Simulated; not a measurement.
# TiBr: a trial structure relaxed

The task: take a trial cell of TiBr to zero force and stress.

Computed with an electronic-structure code (DFT PBE, scalar-relativistic, plane waves, PAW, unless a step's input says otherwise).

## 1. Starting point

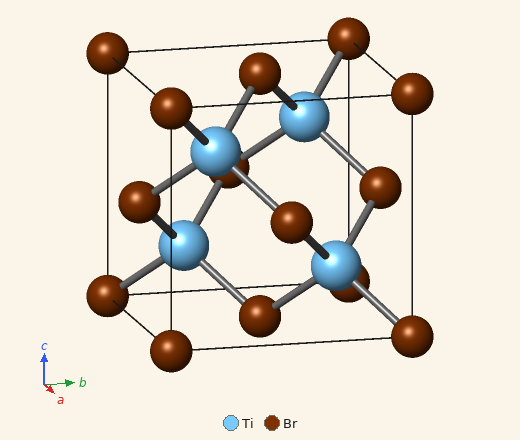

The starting structure, seen slightly off an axis (titanium blue, bromine brown). Atoms on the faces are drawn again on the opposite ones. The cell drawn here is the conventional one.

As a file:

```cif
data_structure
_symmetry_space_group_name_H-M 'P 1'
_symmetry_Int_Tables_number 1
_cell_length_a 4.4201
_cell_length_b 4.4201
_cell_length_c 4.4201
_cell_angle_alpha 60.000
_cell_angle_beta 60.000
_cell_angle_gamma 60.000
_cell_volume 61.07
loop_
_atom_site_label
_atom_site_type_symbol
_atom_site_fract_x
_atom_site_fract_y
_atom_site_fract_z
_atom_site_occupancy
Ti1 Ti 0.75000 0.75000 0.75000 1
Br1 Br 0.00000 0.00000 0.00000 1
```

The cell is invented: species swapped into a database cell of AlSb (F-43m, No. 216), with Ti on the Al sites and Br on the Sb sites. The dimensions are guesses.

## 2. The guess as it stands, on a coarse mesh

Contents of input.yaml:

```yaml
crystal:
  lattice:
    - [0.0, 3.1255151, 3.1255151]
    - [3.1255151, 0.0, 3.1255151]
    - [3.1255151, 3.1255151, 0.0]
  atoms:
    - { symbol: Ti, position: [0.75, 0.75, 0.75], spin: 1.0 }
    - { symbol: Br, position: [0.0, 0.0, 0.0] }
basis:
  ecutwfc: 420
kpoints:
  mp_grid: { grid: [6, 6, 6] }
hamiltonian:
  xc: pbe
scf:
  occupations: { method: gaussian, width: 0.1 }
  lower_state_search: "off"
output:
  forces: true
  stress: true
  eigenvalues: true
  populations: true
magnetization:
  spin_polarized: true
```

The run is started by

```sh
dft run input.yaml --threads 1 --pin off --max-ram 2560MiB --backend cpu --events-out ev --progress --plain --runs-dir out
```

Standard output, cut to the lines that bear on the results:

```text
[...]
SCF converged after 15 iterations
Magnetization: 2.9178 μB (10.9589 up, 8.0411 down)
Absolute magnetization: 2.9510 μB (∫|ρ↑−ρ↓|, with the PAW one-centre terms)
Spin contamination: 0.0077 ħ² per cell (⟨S²⟩ above its minimum at these occupations)
Per-site moments (μB) at R_I (Å): [(1.9165441665871696, 1.1165448840611423), (0.02733989043846105, 1.1165448840611423)]
Free energy (F): -5282.652106 eV
[...]
E sigma→0 (E₀):  -5282.648872 eV
Entropy (-TS):   -0.006467 eV (-3.234 meV/atom)
Fermi energy:    6.880091 eV
[...]
--- Forces (eV/Å), atoms counted from 1 ---
  atom   1  Ti    -0.00000000     0.00000000     0.00000000
  atom   2  Br    -0.00000000     0.00000000     0.00000000
[...]
--- Stress (GPa, compression-positive) ---
       -2.793087      -0.000000      -0.000000
        0.000000      -2.793087       0.000000
       -0.000000       0.000000      -2.793087
  P = ⅓ Tr σ = -2.7931 GPa (-27.931 kbar)
--- Band table (eV; the first three rows and the last of 32) ---
  k-point 0 ↑: bands = ["-51.0347", "-27.3867", "-27.3867", "-27.3867", "-10.9925", "0.9577", "0.9577", "0.9577", "5.0480", "6.1723", "6.1723", "8.1755", "8.1755", "8.1755"]
[...]
--- Löwdin populations: 2 sites ---
  site symbol       q [e]    m [muB]
     0     Ti     11.5489     2.7252
     1     Br      7.2023    -0.0184
  spilling = 0.013096 (of n_electrons = 19.000000)
```

Wall time 4.2 s (1 thread of Arm Neoverse V2, shared host); peak memory 0.31 GiB.

Site by site:

```csv
atom,moment in the atom's sphere (μB),Löwdin electrons
Ti1,1.92,11.55
Br2,0.03,7.20
```

The Löwdin counts miss 0.25 of the 19 electrons, which the atomic orbitals do not span, so they are no charges.

From the probe: pressure -2.8 GPa, largest force 0.00 eV/Å, gap on this mesh none (metal). The relaxation goes to the converged mesh at once.

## 3. Full relaxation

Contents of input.yaml:

```yaml
crystal:
  lattice:
    - [0.0, 3.1255151, 3.1255151]
    - [3.1255151, 0.0, 3.1255151]
    - [3.1255151, 3.1255151, 0.0]
  atoms:
    - { symbol: Ti, position: [0.75, 0.75, 0.75], spin: 2.11 }
    - { symbol: Br, position: [0.0, 0.0, 0.0] }
basis:
  ecutwfc: 420
kpoints:
  mp_grid: { grid: [16, 16, 16] }
hamiltonian:
  xc: pbe
scf:
  occupations: { method: gaussian, width: 0.1 }
output:
  forces: true
  stress: true
  eigenvalues: true
  populations: true
magnetization:
  spin_polarized: true
relax:
  adjacent_minimum: "off"
  f_tol: 0.01
  max_steps: 80
  cell: { stress_tol: 0.05 }
```

The run is started by

```sh
dft run input.yaml --threads 1 --pin off --max-ram 2560MiB --backend cpu --events-out ev --progress --plain --runs-dir out
```

Standard output:

```text
Warning: where an SCF of this run starts from atoms to list the orders of its open shells, Ti (site 0, from 0) starts with 2.00 μB on its 3d shell, in the place of the 2.11 μB that the deck gives it: its open shells can hold no more by Hund's first rule. To start from spheres of the given moment, type scf.initial_density.shell_occupations: []
Warning: RAYON_NUM_THREADS=1 ignored (pool sized by the plan → 1); use --threads N
Engine: dft, aarch64-unknown-linux-gnu
Pseudopotentials: kind: paw
Pseudopotential: Ti, paw, valence charge 12, recommended cutoff 420 eV (normal), Ti.paw
Pseudopotential: Br, paw, valence charge 7, recommended cutoff 420 eV (normal), Br.paw
Functional definition: PBE
  parameter kappa = 0.804
  parameter beta = 0.06672455060314922
  exchange = pbe_x(kappa = kappa, mu = beta*pi^2/3)
  correlation = pbe_c(beta = beta)
Crystal: 2 atoms, lattice volume = 61.065 Å³
Basis set: ecut = 420 eV, 1243 PW (Γ), exchange–correlation on 60×60×60 points (8 copies of the dense FFT grid, shifted against one another)
Bands: 15, of which v1, the nominal top of the filled ones, is band 10 counted from 1 (9 counted from 0)
Symmetry: 24 space group operations
Space group: F-43m (ITA 216), of the structure as read, at distance tolerance 3.9e-5 Å
Magnetic group: BNS 216.74 (UNI 1576), of the structure as read, at distance tolerance 3.9e-5 Å
k-points: 145 of 4096 (time reversal used)
Non-local potential: Ti, projectors of the file, l = 0: 3, l = 1: 2, l = 2: 3, l = 3: 1
Non-local potential: Br, projectors of the file, l = 0: 2, l = 1: 2, l = 2: 2
PAW form: soft (Blöchl's): semilocal exchange-correlation on the pseudo side does not see the compensation charge
PAW one-centre angular grid: Ti, 590 points (default); XC on 64 Gauss nodes
PAW one-centre angular grid: Br, 110 points (default); XC on 64 Gauss nodes
Initial density: superposition of atomic densities (chi_scale 0.1, normalization cell, long waves kept (reshape's long-wave potential 0.00 eV rms))
Starting moments: Σ|m| = 2.11 μB on 1 of 2 sites
Initial wavefunctions: pseudopotential atomic-orbital guess
Functional: x = pbe(κ = 0.804, μ = 0.2195149727645171), c = pbe(β = 0.06672455060314922)
SCF iter   1: F=—  HF=-5282.724147 eV  |F-HF|=—  |Δ(HF+E_count)|=         —  Δρ=6.27e-2 (↑6.27e-2 ↓3.05e-2)  dr2=7.64e0  dr2_m=2.35e-1  M=2.446 μB ∫|m|=2.504 μB  β_m=0.30  ethr=3.10e-3  ⟨swp⟩=5.6  Hψ=23243  notcnv=0
Mixer restart at iter 1: flushing history
preconditioner: auto → Kerker (q_TF=auto, 2.246 Å⁻¹)  [metal: Δε(μ)=0.014 eV  Ē_g=5.185 eV  σ=0.100 eV  W_gap=0.08  n_scr=14 (ndim 8)  ℏωp=14.3 eV  f_vac=0.001  D(μ)=2.36/eV (n_scr^D=14)]
spin=Collinear: Kerker preconditioning applied to the charge; magnetization (m = ρ↑ − ρ↓) channel mixes plain (no charge-response kernel on spin).
SCF iter   2: F=—  HF=-5282.782013 eV  |F-HF|=—  |Δ(HF+E_count)|=   5.79e-2  Δρ=3.54e-2 (↑3.54e-2 ↓1.85e-2)  dr2=2.81e0  dr2_m=8.44e-2  M=2.526 μB ∫|m|=2.571 μB  β_m=0.49  ethr=3.10e-3  ⟨swp⟩=2.9  Hψ=11143  notcnv=0  defer=206
SCF iter   3: F=—  HF=-5282.642934 eV  |F-HF|=—  |Δ(HF+E_count)|=   1.39e-1  Δρ=9.97e-3 (↑9.97e-3 ↓6.45e-3)  dr2=1.43e-1  dr2_m=1.07e-2  M=2.699 μB ∫|m|=2.733 μB  β_m=0.70  ethr=3.10e-3  ⟨swp⟩=3.1  Hψ=11019  notcnv=0  defer=197
SCF iter   4: F=—  HF=-5282.634825 eV  |F-HF|=—  |Δ(HF+E_count)|=         —  Δρ=3.76e-3 (↑3.76e-3 ↓2.56e-3)  dr2=1.90e-2  dr2_m=1.21e-3  M=2.855 μB ∫|m|=2.887 μB  β_m=0.70  ethr=7.53e-4  ⟨swp⟩=2.6  Hψ=8757  notcnv=0  defer=195
Mixer restart at iter 4: flushing history
SCF iter   5: F=—  HF=-5282.653525 eV  |F-HF|=—  |Δ(HF+E_count)|=   1.87e-2  Δρ=1.50e-3 (↑1.34e-3 ↓1.50e-3)  dr2=2.30e-3  dr2_m=7.18e-4  M=2.908 μB ∫|m|=2.941 μB  β_m=0.78  ethr=9.98e-5  ⟨swp⟩=3.0  Hψ=8409  notcnv=0  defer=195
SCF iter   6: F=—  HF=-5282.657204 eV  |F-HF|=—  |Δ(HF+E_count)|=   3.68e-3  Δρ=6.33e-4 (↑5.89e-4 ↓6.33e-4)  dr2=8.17e-4  dr2_m=6.89e-5  M=2.929 μB ∫|m|=2.963 μB  β_m=0.88  ethr=1.21e-5  ⟨swp⟩=2.0  Hψ=5942  notcnv=0  defer=195
SCF iter   7: F=—  HF=-5282.658056 eV  |F-HF|=—  |Δ(HF+E_count)|=   8.52e-4  Δρ=2.27e-4 (↑2.27e-4 ↓2.14e-4)  dr2=1.49e-4  dr2_m=4.84e-6  M=2.937 μB ∫|m|=2.973 μB  β_m=0.94  ethr=4.30e-6  ⟨swp⟩=2.0  Hψ=6993  notcnv=0  defer=195
SCF iter   8: F=—  HF=-5282.658099 eV  |F-HF|=—  |Δ(HF+E_count)|=   4.36e-5  Δρ=8.47e-5 (↑8.47e-5 ↓7.47e-5)  dr2=3.26e-5  dr2_m=5.18e-7  M=2.937 μB ∫|m|=2.972 μB  β_m=0.97  ethr=7.85e-7  ⟨swp⟩=2.6  Hψ=6572  notcnv=0  defer=195
SCF iter   9: F=—  HF=-5282.658124 eV  |F-HF|=—  |Δ(HF+E_count)|=   2.47e-5  Δρ=3.15e-5 (↑2.70e-5 ↓3.15e-5)  dr2=1.68e-6  dr2_m=3.11e-7  M=2.937 μB ∫|m|=2.972 μB  β_m=0.98  ethr=1.71e-7  ⟨swp⟩=2.0  Hψ=5439  notcnv=0  defer=195
SCF iter  10: F=—  HF=-5282.658126 eV  |F-HF|=—  |Δ(HF+E_count)|=   1.80e-6  Δρ=1.65e-5 (↑1.65e-5 ↓1.31e-5)  dr2=8.73e-8  dr2_m=1.11e-7  M=2.937 μB ∫|m|=2.972 μB  β_m=0.99  ethr=8.86e-9  ⟨swp⟩=2.0  Hψ=5647  notcnv=0  defer=195
SCF iter  11: F=—  HF=-5282.658126 eV  |F-HF|=—  |Δ(HF+E_count)|=   9.02e-8  Δρ=1.33e-6 (↑1.27e-6 ↓1.33e-6)  dr2=2.43e-9  dr2_m=4.31e-10  M=2.937 μB ∫|m|=2.971 μB  β_m=1.00  ethr=4.59e-10  ⟨swp⟩=2.0  Hψ=5739  notcnv=0  defer=195
SCF iter  12: F=-5282.658126 eV  HF=-5282.658126 eV  |F-HF|=1.66e-10  |Δ(HF+E_count)|=   5.67e-9  Δρ=9.55e-7 (↑9.55e-7 ↓4.36e-7)  dr2=3.87e-10  dr2_m=2.41e-10  M=2.937 μB ∫|m|=2.971 μB  ethr=1.28e-11  ⟨swp⟩=4.9  Hψ=16853  notcnv=0
SCF 1 converged in 12 iterations: F = -5282.658126 eV  dr2 = 3.87e-10
relax step   1: F+E_penalty+E_count = -5282.65812602 eV  Δ(F+E_penalty+E_count) = +0.000e0 eV  max|allowed force component| = 5.551e-17 eV/Å  Δτ_max = 0.0000 Å  P = -2.699 GPa  Ω = 61.065 Å³  (12 SCF iters, dr2 threshold 1.00e-7 eV, accepted)
[... 18 lines left out ...]
relax step   2: F+E_penalty+E_count = -5282.71410686 eV  Δ(F+E_penalty+E_count) = -5.598e-2 eV  max|allowed force component| = 1.850e-17 eV/Å  Δτ_max = 0.0000 Å  P = -0.900 GPa  Ω = 55.997 Å³  energy of the carried Pulay correction = +5.073e-4 eV  (9 SCF iters, dr2 threshold 2.00e-7 eV, accepted)
[... 14 lines left out ...]
relax step   3: F+E_penalty+E_count = -5282.72099883 eV  Δ(F+E_penalty+E_count) = -6.892e-3 eV  max|allowed force component| = 2.776e-17 eV/Å  Δτ_max = 0.0000 Å  P = +0.006 GPa  Ω = 53.766 Å³  energy of the carried Pulay correction = +7.449e-4 eV  (9 SCF iters, dr2 threshold 2.00e-7 eV, accepted)
[... 14 lines left out ...]
relax step   4: F+E_penalty+E_count = -5282.72004087 eV  Δ(F+E_penalty+E_count) = +9.580e-4 eV  max|allowed force component| = 9.252e-18 eV/Å  Δτ_max = 0.0000 Å  P = +0.012 GPa  Ω = 53.766 Å³  stress off target by 1.23e-2 GPa  SCF on the basis re-selected at this cell (its energy is not comparable with the rows above)  (10 SCF iters)
basis re-selected at this cell: Δ(F+E_penalty+E_count) = +9.580e-4 eV, ΔP = +0.006 GPa vs the last step (what re-selecting the basis moved, of the pressure what is left beyond the Pulay correction that the steps carried, after the strain that the cell walked since its last selection, with what the two solves' SCF thresholds leave and, on support functions, any second-order correction that the steps lacked; it is no measure of the basis error at this ecutwfc). This SCF's stress stands 1.23e-2 GPa from its target on what of the cell is left free (relax.cell.stress_tol is 5.00e-2 GPa) and its largest allowed force component is 9.25e-18 eV/Å (relax.f_tol is 1.00e-2 eV/Å): within both
SCF converged after 10 iterations
Magnetization: 2.4839 μB (10.7419 up, 8.2581 down)
Absolute magnetization: 2.5247 μB (∫|ρ↑−ρ↓|, with the PAW one-centre terms)
Spin contamination: 0.0067 ħ² per cell (⟨S²⟩ above its minimum at these occupations)
Per-site moments (μB) at R_I (Å): [(1.6505838274340094, 1.0701555090996042), (0.020190462077922508, 1.0701555090996042)]
Free energy (F): -5282.720041 eV
Harris-Foulkes:  -5282.720041 eV  (|F-HF|=9.09e-13)
Internal energy: -5282.709686 eV  (E = F + TS)
E sigma→0 (E₀):  -5282.714863 eV
Entropy (-TS):   -0.010355 eV (-5.177 meV/atom)
Fermi energy:    8.000828 eV
--- Per-component energies (eV) ---
  E_band       = -235.496443
  E_kinetic    = 407.728555
  E_local      = -1465.876280  (includes V_loc(G=0)·N_el)
  E_nonlocal   = 84.313085
  E_hartree    = 574.886414
  E_xc         = -360.876711
  E_vxc        = -224.190594  (∫ρ·V_xc dr)
  E_paw        = -3297.617474  (= ΣΔE_a)
  E_vpaw       = -187.244129  (= ΣTr[D̂ρ^β])
  E_aug_tail   = 0.000105  (compensation charges beyond the density's cutoff)
  E_ewald      = -1225.267380
  E_smearing   = -0.010355  (= −TS)
  E_closure    = 0.000000  (closes the sum)
  Σ components = -5282.720041   (vs F -5282.720041, Δ=0.00e0)
--- Forces (eV/Å), atoms counted from 1 ---
  atom   1  Ti     0.00000000    -0.00000000     0.00000000
  atom   2  Br     0.00000000    -0.00000000     0.00000000
  max |Σ_I F_I| component: 2.31e-17 eV/Å
--- Stress (GPa, compression-positive) ---
        0.012251      -0.000000      -0.000000
       -0.000000       0.012251       0.000000
       -0.000000       0.000000       0.012251
  P = ⅓ Tr σ = 0.0123 GPa (0.123 kbar)
--- Band table (eV; the first three rows and the last of 290) ---
  k-point 0 ↑: bands = ["-49.5783", "-25.9424", "-25.9424", "-25.9424", "-10.1303", "1.9039", "1.9039", "1.9039", "6.6355", "7.4906", "7.4906", "9.9207", "9.9207", "9.9207", "12.9710"]
  k-point 1 ↑: bands = ["-49.5783", "-25.9432", "-25.9425", "-25.9425", "-10.1204", "1.8350", "1.9065", "1.9065", "6.7653", "7.4813", "7.4813", "9.8468", "9.9051", "9.9051", "12.8670"]
  k-point 2 ↑: bands = ["-49.5782", "-25.9457", "-25.9428", "-25.9428", "-10.0921", "1.6549", "1.9135", "1.9135", "7.1180", "7.4607", "7.4607", "9.6441", "9.8520", "9.8520", "12.6086"]
  k-point 144 ↓: bands = ["-47.9488", "-24.3294", "-24.3167", "-24.3132", "-9.7303", "1.5221", "1.5291", "2.0614", "7.7715", "8.8392", "9.9162", "10.0422", "10.6542", "12.9981", "13.7340"]
--- Relaxed structure (3 steps of the walk, 3 accepted, 1 SCFs on fresh bases) ---
  F+E_penalty+E_count = -5282.72004087 eV   max|allowed force component| = 9.252e-18 eV/Å   (the final SCF, on the basis selected at the relaxed cell)
  cell:  # Å, volume = 53.7659 Å³
    - [-1.3359428548748128e-33, 2.9956585272892973, 2.9956585272892973]
    - [2.9956585272892973, 1.2117431615729827e-33, 2.9956585272892973]
    - [2.9956585272892973, 2.9956585272892973, 2.3438711351319716e-33]
  atoms:
    - { symbol: Ti, position: [0.75, 0.75, 0.75] }
    - { symbol: Br, position: [-5.134966778188646e-34, 4.518770764806008e-34, 1.8485880401479127e-34] }
--- Löwdin populations: 2 sites ---
  site symbol       q [e]    m [muB]
     0     Ti     11.6297     2.3611
     1     Br      7.0857    -0.0311
  spilling = 0.014978 (of n_electrons = 19.000000)
```

Run time: 1.9 min. Hardware: 1 thread of Arm Neoverse V2, shared host; peak memory 0.62 GiB.

Relaxation path:

| step | E - E(step 1) (eV/cell) | largest force component (eV/Å) | pressure (GPa) | volume (Å³) |
| --- | --- | --- | --- | --- |
| 1 | 0.0000 | 0.0000 | -2.70 | 61.07 |
| 2 | -0.0560 | 0.0000 | -0.90 | 56.00 |
| 3 | -0.0629 | 0.0000 | 0.01 | 53.77 |
| 4 | -0.0619 | 0.0000 | 0.01 | 53.77 |

Step 1 is the start. Step 4 repeats the geometry before it on a plane-wave basis chosen anew for that cell, so its energy need not be comparable with the rows above.

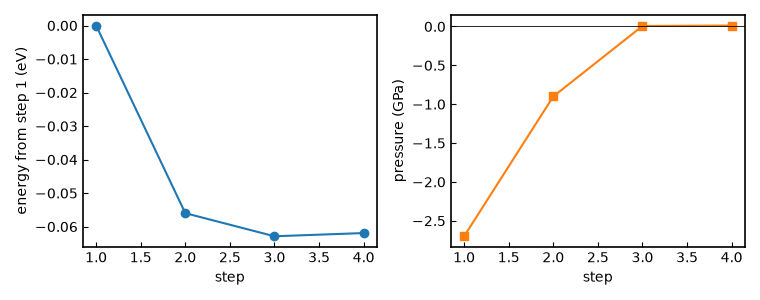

Energy and pressure along the relaxation.

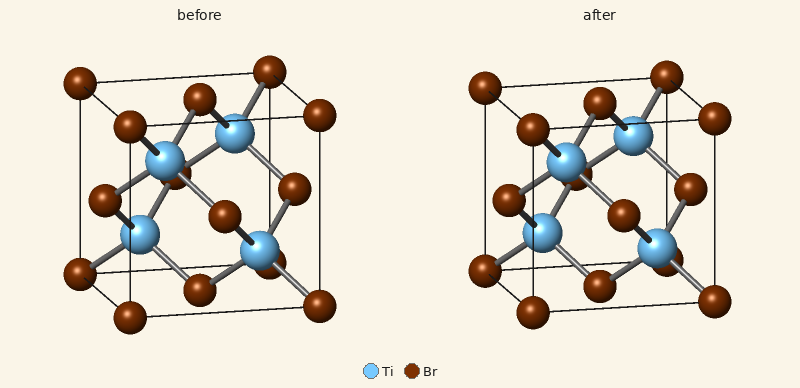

The structure before (left) and after (right) the relaxation, drawn at the same scale.

Lengths and angles in the start's conventional setting:

|  | before | after | change |
| --- | --- | --- | --- |
| a (Å) | 6.251 | 5.991 | -4.2 % |
| b (Å) | 6.251 | 5.991 | -4.2 % |
| c (Å) | 6.251 | 5.991 | -4.2 % |
| volume (Å³/atom) | 30.53 | 26.88 | -12.0 % |
| shortest distance (Å) | 2.707 | 2.594 | -4.2 % |
| space group (0.01 Å) | F-43m | F-43m | same |

The run keeps the 24 symmetry operations of the start, so it could not have lowered the symmetry.

Per atom:

| atom | moment in the atom's sphere (μB) | Löwdin electrons |
| --- | --- | --- |
| Ti1 | 1.65 | 11.63 |
| Br2 | 0.02 | 7.09 |

The Löwdin counts miss 0.28 of the 19 electrons, which the atomic orbitals do not span, so they are no charges.

## 4. Changed: mp_grid.grid [24, 24, 24], dispersion d3bjatm, hubbard.sites [{species: Ti, l: d, u_eff: 3.0}], hubbard.double_counting fll

Contents of input.yaml:

```yaml
crystal:
  lattice:
    - [0.0, 2.9956585273, 2.9956585273]
    - [2.9956585273, 0.0, 2.9956585273]
    - [2.9956585273, 2.9956585273, 0.0]
  atoms:
    - { symbol: Ti, position: [0.75, 0.75, 0.75], spin: 2.11 }
    - { symbol: Br, position: [0.0, 0.0, 0.0] }
basis:
  ecutwfc: 420
kpoints:
  mp_grid: { grid: [24, 24, 24] }
hamiltonian:
  xc: pbe
  dispersion: d3bjatm
  hubbard: { sites: [{ species: Ti, l: d, u_eff: 3.0 }], double_counting: fll }
scf:
  occupations: { method: gaussian, width: 0.1 }
output:
  forces: true
  eigenvalues: true
  stress: true
magnetization:
  spin_polarized: true
```

The run is started by

```sh
dft run input.yaml --threads 1 --pin off --max-ram 2560MiB --backend cpu --events-out ev --progress --plain --runs-dir out
```

Standard output, cut to the lines that bear on the results:

```text
Warning: where an SCF of this run starts from atoms to list the orders of its open shells, Ti (site 0, from 0) starts with 2.00 μB on its 3d shell, in the place of the 2.11 μB that the deck gives it: its open shells can hold no more by Hund's first rule. To start from spheres of the given [...]
Warning: RAYON_NUM_THREADS=1 ignored (pool sized by the plan → 1); use --threads N
Ti: projections on atomic orbitals take those of the free atom [Ne] 3s2 3p6 3d2 4s2, of charge +0.00 (hamiltonian.pseudopotentials.projection_atoms); the dataset's partial waves leave at most 4.1e-7 of an orbital's norm unspanned inside its sphere
Br: projections on atomic orbitals take those of the free atom [Ar 3d10] 4s2 4p5, of charge +0.00 (hamiltonian.pseudopotentials.projection_atoms); the dataset's partial waves leave at most 2.8e-6 of an orbital's norm unspanned inside its sphere
[...]
[... 2 set-up lines as earlier in the session ...]
[...]
Magnetization: 2.9625 μB (10.9812 up, 8.0188 down)
Absolute magnetization: 3.0044 μB (∫|ρ↑−ρ↓|, with the PAW one-centre terms)
Spin contamination: 0.0111 ħ² per cell (⟨S²⟩ above its minimum at these occupations)
Per-site moments (μB) at R_I (Å): [(1.8759805982621727, 1.0701555091034276), (0.03266849837556093, 1.0701555091034276)]
Free energy (F): -5281.823465 eV
[...]
E sigma→0 (E₀):  -5281.822528 eV
Entropy (-TS):   -0.001874 eV (-0.937 meV/atom)
Fermi energy:    8.454366 eV
[...]
--- Forces (eV/Å), atoms counted from 1 ---
  atom   1  Ti    -0.00000000     0.00000000     0.00000000
  atom   2  Br    -0.00000000     0.00000000    -0.00000000
[...]
--- Stress (GPa, compression-positive) ---
        3.787681       0.000000       0.000000
        0.000000       3.787681       0.000000
       -0.000000       0.000000       3.787681
  P = ⅓ Tr σ = 3.7877 GPa (37.877 kbar)
--- Band table (eV; the first three rows and the last of 826) ---
  k-point 0 ↑: bands = ["-49.7725", "-26.1347", "-26.1347", "-26.1347", "-9.9771", "2.1132", "2.1132", "2.1132", "5.9269", "5.9269", "6.4796", "10.3421", "10.3421", "10.3421", "12.9358"]
[...]
Occupation matrices written to <dir>
```

Run time: 1.8 min. Hardware: 1 thread of Arm Neoverse V2, shared host; peak memory 1 GiB.

| run | ending | energy change | pressure (GPa) | gap (eV) | abs. moment (μB) | force (eV/Å) | cycles | time |
| --- | --- | --- | --- | --- | --- | --- | --- | --- |
| step 3 | converged | 0 | 0.0 | 0.00 | 2.52 | 0.00 | - | 1.9 min |
| variant | converged | +448.3 meV/atom (Hubbard term changed: no physical gain or loss) (dispersion and other settings together) | 3.8 | 0.00 | 3.00 | 0.00 | 16 | 1.8 min |

Changing the k-point mesh, dispersion term, Hubbard U and double counting of the Hubbard term moves the energy by +448.3 meV/atom, and the pressure goes from 0.0 to 3.8 GPa and the absolute moment goes from 2.52 to 3.00 μB. The U term adds an energy of its own, so the shift says nothing about which run is better.

(Continued in part 2 of 2.)
